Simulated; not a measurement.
CH4F2N2Si (SMILES N[SiH](F)N=CF)

```xyz
10

N    -0.1779   -1.8283   -0.4937
Si    0.5659   -0.3153   -0.5267
F     1.7883   -0.1978    0.5090
N    -0.6460    0.8374   -0.1178
C    -0.5568    1.6897    0.7720
F    -1.5488    2.5518    1.0055
H     0.2820   -2.6813   -0.7591
H    -1.0489   -1.9821   -0.0163
H     1.1624   -0.0085   -1.8393
H     0.2630    1.8835    1.4693
```

Geometry: PBE0-D4/def2-TZVP.

Theory: RKS PBE0-D4/def2-TZVPP.

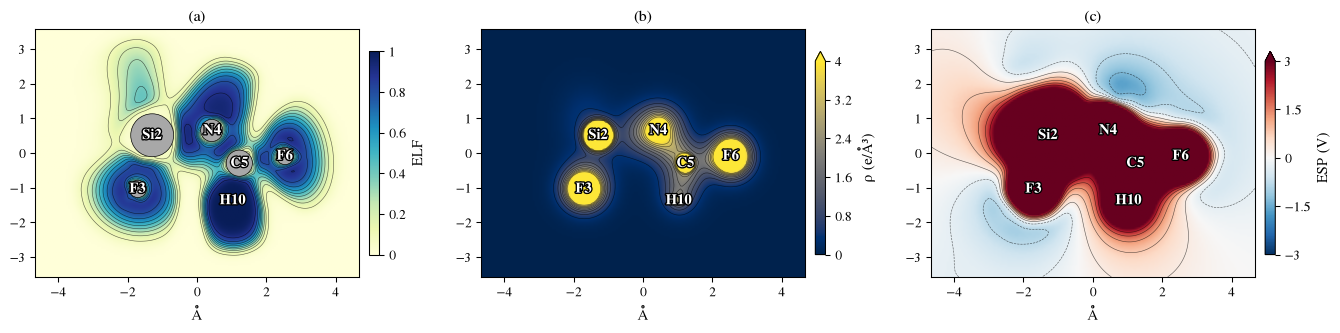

Figure 1. (a) ELF; (b) electron density; (c) molecular electrostatic potential on the plane of atoms Si2, N4 and C5. Grey discs cover the atomic cores in the ELF map.

What do the fields say about this system?

Answer. The section cuts through Si, F, N, C and H sites. C–N (1.24 Å): ρ is about 3.1 e/Å³ halfway; the ELF peaks at about 0.90 between the atoms; a multiple bond. C–F (1.33 Å): the density is about 2.4 e/Å³ at the midpoint; the ELF peaks at about 0.85 between the atoms: a shared but strongly polarised pair. Si–F (1.61 Å): ρ at the midpoint is about 1.1 e/Å³; the ELF peaks at about 0.85 in the valence shell of F, 0.6 Å from its nucleus, and is about 0.50 at the midpoint. C–H (1.09 Å): the density is about 2.1 e/Å³ at the midpoint; the ELF climbs to about 1 towards the hydrogen, as it does in any bond to H: an ordinary covalent bond to hydrogen. The ELF also peaks beside F3, F6 and N4, away from the bonds: lone-pair regions. In this plane, outside the dense part of the molecule, the potential is most negative (−1.6 V) near N4.

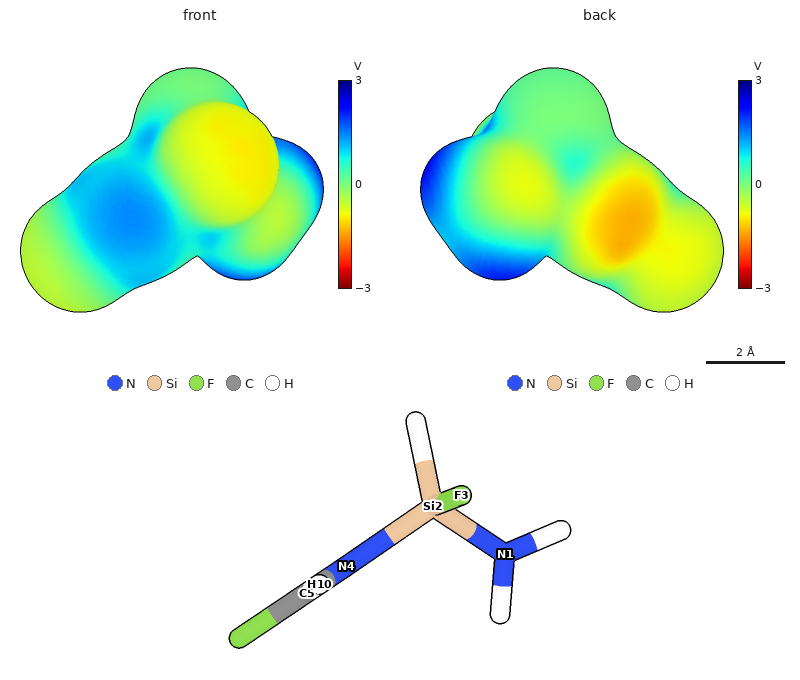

Figure 2. The molecular electrostatic potential painted on the density surface at 0.002 e/bohr³, seen from the front and from behind; red is negative and blue positive. The bare structure is drawn below in the same view.

Describe the electrostatic potential map.

Answer. The most negative region (about −1.3 V) lies over N4, the most positive (about +2.1 V) over H7 and H8. N4 is a likely acceptor of a hydrogen bond.

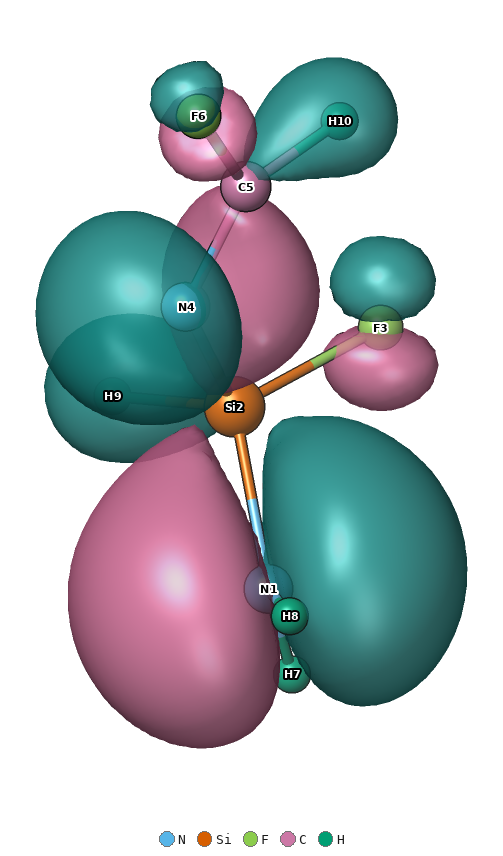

Figure 3. The HOMO at ±0.08 Å⁻³ᐟ² (teal and pink are the two phases), seen at an oblique angle.

Where does this orbital lie, and at what energy?

Answer. By Hirshfeld shares it lies mainly on N1 (about 55 %) and N4 (about 15 %); largely a combination of lone pairs on N1 and N4. Its energy is −7.96 eV.

The PBE0-D4/def2-TZVPP single point behind this (10 atoms in its input) took 1.5 s (wall time) on 4 threads of Intel Xeon 6975P-C. Launch command: `dft run in.yaml --threads 4 --pin off --events-out ev --progress --plain --max-ram 10444MiB`. The host was shared, so the time is rough. The program was a development build.
